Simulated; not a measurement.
# Simulated STM of CO2 on 2H-MoS2, top site, part 3 of 3

Wanted: filled- and empty-state images of CO2 on 2H-MoS2, top site.

Plane-wave DFT, PBE-D4, built-in PAW (the session's first sound run).

So far. Step 2 (Relaxing the slab): The gap is 1.64 eV. Step 3 (Band densities for the images): Over the biases and setpoints the corrugation runs from 1.3 to 1.6 Å.

## Step 4: The same run with other settings

Level of this step: plane-wave DFT, PBE-D4, built-in PAW; Tersoff-Hamann images.

A run with a changed input: it repeats the earlier run that gave the images with kpoints.mp_grid.grid from [6, 6, 1] to [2, 2, 1]; its output block differs too.

File input.yaml:

```yaml
crystal:
  lattice:
    - [9.54, 0.0, 0.0]
    - [-4.77, 8.2618823521, 0.0]
    - [0.0, 0.0, 23.3625977373]
  atoms:
    - { symbol: S, position: [0.11111111, 0.22222222, 0.3638294035] }
    - { symbol: S, position: [0.1111545599, 0.5557663595, 0.3639276108] }
    - { symbol: S, position: [0.1111661837, 0.8887675166, 0.3639335082] }
    - { symbol: S, position: [0.4445648274, 0.2221342646, 0.3638822722] }
    - { symbol: S, position: [0.4446117996, 0.5557663595, 0.3639276108] }
    - { symbol: S, position: [0.444451411, 0.8889028219, 0.364002132] }
    - { symbol: S, position: [0.7775694372, 0.2221342646, 0.3638822722] }
    - { symbol: S, position: [0.7778132212, 0.5556264424, 0.364005733] }
    - { symbol: S, position: [0.777601333, 0.8887675166, 0.3639335082] }
    - { symbol: Mo, position: [-0.0001151875, -0.000230375, 0.4304842794] }
    - { symbol: Mo, position: [-0.0002121618, 0.3334234596, 0.4304649531] }
    - { symbol: Mo, position: [3.66817e-05, 0.6666957537, 0.4306508848] }
    - { symbol: Mo, position: [0.3333463437, 8.67377e-05, 0.4306232655] }
    - { symbol: Mo, position: [0.3336356214, 0.3334234596, 0.4304649531] }
    - { symbol: Mo, position: [0.3333057266, 0.6666114533, 0.4306175449] }
    - { symbol: Mo, position: [0.666740394, 8.67377e-05, 0.4306232655] }
    - { symbol: Mo, position: [0.6666310444, 0.3332620888, 0.4305948941] }
    - { symbol: Mo, position: [0.666659072, 0.6666957537, 0.4306508848] }
    - { symbol: S, position: [0.1111664763, 0.2223329525, 0.4966866728] }
    - { symbol: S, position: [0.1110251624, 0.5553411645, 0.4972766153] }
    - { symbol: S, position: [0.1111009871, 0.8890189262, 0.4972809631] }
    - { symbol: S, position: [0.4444579663, 0.2223168324, 0.4972660965] }
    - { symbol: S, position: [0.4443160021, 0.5553411645, 0.4972766153] }
    - { symbol: S, position: [0.444463168, 0.888926336, 0.4972692389] }
    - { symbol: S, position: [0.7778588661, 0.2223168324, 0.4972660965] }
    - { symbol: S, position: [0.7777393139, 0.5554786279, 0.4972883] }
    - { symbol: S, position: [0.7779179391, 0.8890189262, 0.4972809631] }
    - { symbol: C, position: [0.1115205167, 0.2230410333, 0.6352333411] }
    - { symbol: O, position: [0.2342292042, 0.2230258082, 0.6353793707] }
    - { symbol: O, position: [0.988796604, 0.2230258082, 0.6353793707] }
kpoints:
  mp_grid: { grid: [2, 2, 1] }
hamiltonian:
  xc: pbe
  dispersion: d4
scf:
  occupations: { method: fermi_dirac, width: 0.05 }
  convergence: { dr2_threshold: 1.0e-09 }
  n_extra_bands: 42
efield:
  axis: 3
  dipole_correction: true
  ramp_position: 0.97
  ramp_width: 0.06
output:
  band_densities: [{ e_range: [-2.0, 0] }, { e_range: [0, 2.0] }]
  write_potential: true
  write_density: true
  volumetric_format: npy
```

Launch:

```bash
> dft run input.yaml --threads 4 --pin off --max-ram 12288MiB --backend cpu --events-out ev --progress --plain --runs-dir out
```

Numbers of over 12 decimals in the logs are rounded to 6 here.

Log:

```text
[...]
Crystal: 30 atoms, lattice volume = 1841.402 Å³
Basis set: ecut = 420 eV, 35983 PW (Γ)
Bands: 167, of which v1, the nominal top of the filled ones, is band 125 counted from 1 (124 counted from 0)
Symmetry: 2 space group operations
[...]
k-points: 3 of 4
[...]
SCF iter   1: F=—  HF=-62259.255274 eV  |F-HF|=—  |Δ(HF+E_count)|=         —  Δρ=3.16e-3  dr2=1.12e-1  ethr=1.77e-3  p=-0.104 e·Å  D=-1.02e-2 V/Å  ΔV_dip=0.24 eV  dr2_dipole=3.52e-3  V_vac-E_F(+/−)=5.49/5.25 eV  ⟨swp⟩=7.3  Hψ=2477  notcnv=0  defer=18
[...]
SCF iter  14: F=-62259.319714 eV  HF=-62259.319714 eV  |F-HF|=6.26e-10  |Δ(HF+E_count)|=   6.02e-9  Δρ=1.77e-7  dr2=6.32e-10  ethr=1.00e-12  p=-0.003 e·Å  D=-2.65e-4 V/Å  ΔV_dip=0.01 eV  dr2_dipole=1.80e-12  V_vac-E_F(+/−)=5.11/5.11 eV  ⟨swp⟩=16.7  Hψ=2422  notcnv=0
SCF 1 converged in 14 iterations: F = -62259.319714 eV  dr2 = 6.32e-10
[...]
SCF converged after 14 iterations
Free energy (F): -62259.319714 eV
[...]
Internal energy: -62259.319714 eV  (E = F + TS)
E sigma→0 (E₀):  -62259.319714 eV
Entropy (-TS):   -0.000000 eV (-0.000 meV/atom)
Fermi energy:    -0.722364 eV
Dipole field:    D = -0.000264 V/Å  (p = -0.002689 e·Å, saw-weighted, corrected)
Work function:   Φ+ = 5.1137 eV   Φ− = 5.1075 eV
[...]
--- Band table (eV) ---
  k-point 0: bands = [... 121 lower, -2.5211, -1.5791, -1.5788, -1.5434, 0.0990, 0.0990, 0.6592, 0.6655, ... 38 higher]
  k-point 1: bands = [... 121 lower, -2.0603, -2.0591, -1.8370, -1.8332, 0.3973, 0.4018, 0.6599, 0.6605, ... 38 higher]
  k-point 2: bands = [... 121 lower, -2.0608, -2.0592, -1.8368, -1.8337, 0.3958, 0.4012, 0.6592, 0.6599, ... 38 higher]
--- Band densities, each state counted as filled ---
  window                                       electrons  max residual (eV)  cut levels
  e_range: [-2, 0]                             25.500000             1.1e-6           0
  e_range: [0, 2]                              41.000000             3.2e-4           0
```

The job ended after 45 s (4 threads of Arm Neoverse V2, shared host; peak memory 4.4 GiB; 2.6 min of CPU time).

```tsv
quantity	this run	earlier run	difference
dipole along the normal (e·Å)	-0.002689	-0.002685	-3.7e-6
decay constant at -2 V (Å⁻¹)	1.382	1.369	0.012
corrugation at -2 V, setpoint from 3.5 Å (Å)	1.501	1.463	0.038
decay constant at +2 V (Å⁻¹)	1.056	1.048	0.0082
corrugation at +2 V, setpoint from 3.5 Å (Å)	1.476	1.467	0.0088
```

What moves beyond 0.01 in its unit (for the dipole 0.5 % and 5e-5 e·Å, for corrugations under 0.1 Å a tenth of their size): corrugation at -2 V, setpoint from 3.5 Å (+0.0384 Å) and decay constant at -2 V (+0.0124 Å⁻¹).

The change shows in the results, which are not taken further.

## Step 5: Varying the input: efield.amplitude = 0.02 and efield.ramp_width = 0.15

Another changed input: it repeats the earlier run that gave the images with efield.amplitude to 0.02 and efield.ramp_width from 0.06 to 0.15; its output block differs too.

input.yaml, as its differences from that of step 4:

```diff
@@ -37,3 +37,3 @@
 kpoints:
-  mp_grid: { grid: [2, 2, 1] }
+  mp_grid: { grid: [6, 6, 1] }
 hamiltonian:
@@ -49,3 +49,4 @@
   ramp_position: 0.97
-  ramp_width: 0.06
+  ramp_width: 0.15
+  amplitude: 0.02
 output:
```

Log:

```text
[...]
Crystal: 30 atoms, lattice volume = 1841.402 Å³
Basis set: ecut = 420 eV, 35983 PW (Γ)
Bands: 167, of which v1, the nominal top of the filled ones, is band 125 counted from 1 (124 counted from 0)
Symmetry: 2 space group operations
[...]
k-points: 13 of 36 (time reversal used)
[...]
SCF iter   1: F=—  HF=-62274.227046 eV  |F-HF|=—  |Δ(HF+E_count)|=         —  Δρ=4.94e-2  dr2=6.50e1  ethr=3.10e-3  p=0.060 e·Å  D=5.90e-3 V/Å  ΔV_dip=-0.14 eV  dr2_dipole=3.83e-4  V_vac-E_F(+/−)=5.34/5.09 eV  ⟨swp⟩=7.4  Hψ=10352  notcnv=0  defer=25
[...]
SCF iter  18: F=-62259.332313 eV  HF=-62259.332313 eV  |F-HF|=2.91e-11  |Δ(HF+E_count)|=  3.64e-11  Δρ=8.38e-8  dr2=2.49e-10  ethr=1.00e-12  p=0.044 e·Å  D=4.36e-3 V/Å  ΔV_dip=-0.10 eV  dr2_dipole=7.01e-13  V_vac-E_F(+/−)=5.27/4.99 eV  ⟨swp⟩=1.0  Hψ=4485  notcnv=0
SCF 1 converged in 18 iterations: F = -62259.332313 eV  dr2 = 2.49e-10
[...]
SCF converged after 18 iterations
Free energy (F): -62259.332313 eV
[...]
Internal energy: -62259.332313 eV  (E = F + TS)
E sigma→0 (E₀):  -62259.332313 eV
Entropy (-TS):   -0.000000 eV (-0.000 meV/atom)
Fermi energy:    -0.734973 eV
Dipole field:    D = 0.004365 V/Å  (p = 0.044416 e·Å, saw-weighted, corrected)
Work function:   not extracted (applied field tilts the vacuum); planar V_es + V_field profile in the machine report
[...]
--- Band table (eV; the first three rows and the last of 13) ---
  k-point 0: bands = [... 121 lower, -2.5616, -1.6205, -1.6202, -1.5832, 0.0593, 0.0593, 0.6179, 0.6241, ... 38 higher]
  k-point 1: bands = [... 121 lower, -2.4407, -1.7184, -1.7183, -1.6048, 0.1841, 0.1841, 0.5307, 0.5332, ... 38 higher]
  k-point 2: bands = [... 121 lower, -2.1615, -1.9173, -1.9167, -1.6886, 0.4052, 0.4091, 0.4361, 0.4363, ... 38 higher]
  k-point 12: bands = [... 121 lower, -2.0925, -2.0347, -1.9482, -1.7935, 0.4215, 0.4517, 0.5470, 0.5876, ... 38 higher]
--- Band densities, each state counted as filled ---
  window                                       electrons  max residual (eV)  cut levels
  e_range: [-2, 0]                             22.166667             1.4e-6           0
  e_range: [0, 2]                              37.888889             3.2e-4           0
```

Elapsed: 4.8 min, on 4 threads; peak memory 7.6 GiB.

Numbers from this step:

```yaml
dipole_along_the_normal: 0.04442 e·Å
decay_constant_at_minus_2_v: 1.382 Å⁻¹
decay_constant_at_plus_2_v: 1.065 Å⁻¹
```

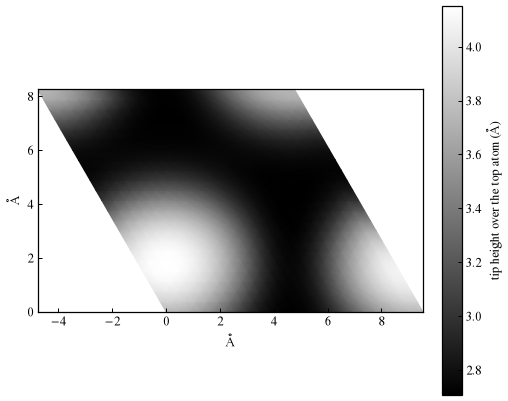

Tip height over the top atom over a1 and a2. Constant current at the density 3.901e-08 e/Å^3, sample bias -2 V. The cell is repeated, with its origin at the lower left corner.

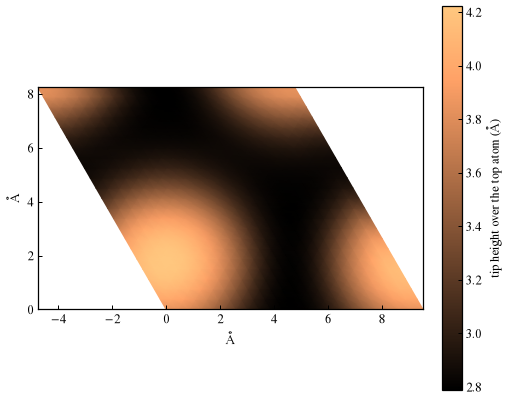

Tip height over the top atom over a1 and a2. Constant current at the density 5.412e-07 e/Å^3, sample bias +2 V. The cell is repeated, with its origin at the lower left corner.

```tsv
quantity	this run	earlier run	difference
dipole along the normal (e·Å)	0.04442	-0.002685	0.047
decay constant at -2 V (Å⁻¹)	1.382	1.369	0.013
corrugation at -2 V, setpoint from 3.5 Å (Å)	1.461	1.463	-0.0014
decay constant at +2 V (Å⁻¹)	1.065	1.048	0.017
corrugation at +2 V, setpoint from 3.5 Å (Å)	1.453	1.467	-0.014
```

The applied field differs between the two, so the dipoles differ in any case.

Besides the dipole, what moves beyond 0.01 in its unit (for the dipole 0.5 % and 5e-5 e·Å, for corrugations under 0.1 Å a tenth of their size): decay constant at +2 V (+0.017 Å⁻¹), corrugation at +2 V, setpoint from 3.5 Å (-0.014 Å) and decay constant at -2 V (+0.0131 Å⁻¹).

## Step 6: Summary of results

```
filled states, sample bias -1.2 V, setpoint the mean density at 3.5 Å : corrugation 1.3 Å, highest over C
filled states, sample bias -2 V, setpoint the mean density at 3.5 Å   : corrugation 1.5 Å, highest over C
filled states, sample bias -2.8 V, setpoint the mean density at 3.5 Å : corrugation 1.6 Å, highest over C
empty states, sample bias +1.2 V, setpoint the mean density at 3.5 Å  : corrugation 1.6 Å, highest over C
empty states, sample bias +2 V, setpoint the mean density at 3.5 Å    : corrugation 1.5 Å, highest over C
empty states, sample bias +2.8 V, setpoint the mean density at 3.5 Å  : corrugation 1.6 Å, highest over C
```

In words: The bright spots lie over C in the filled states and over C in the empty states, with corrugations from 1.3 to 1.6 Å. Between 3 and 5 Å the density falls as exp(−2κz) with κ from 1.01 to 1.41 Å⁻¹, so the current drops by a factor of 7.6 to 17 per ångström. Biases count from the Fermi level of the run, which lies in the gap, so windows that don't reach a band edge give no image. The Tersoff-Hamann model takes an s-wave tip and leaves out forces between tip and sample. The in-plane cell was held at the value typed in, not relaxed. Spin-orbit coupling is left out, which matters for the bands of elements this heavy.

[Logs are printed without paths, hosts, clocks, repeated set-up lines and the standing remarks that a program may print on its own settings, such as how far it seeks lower states.]

[Hosts, paths, dates, database ids (printed as entryN), source tags and the programs' standing remarks are cut or masked in the printed files.]
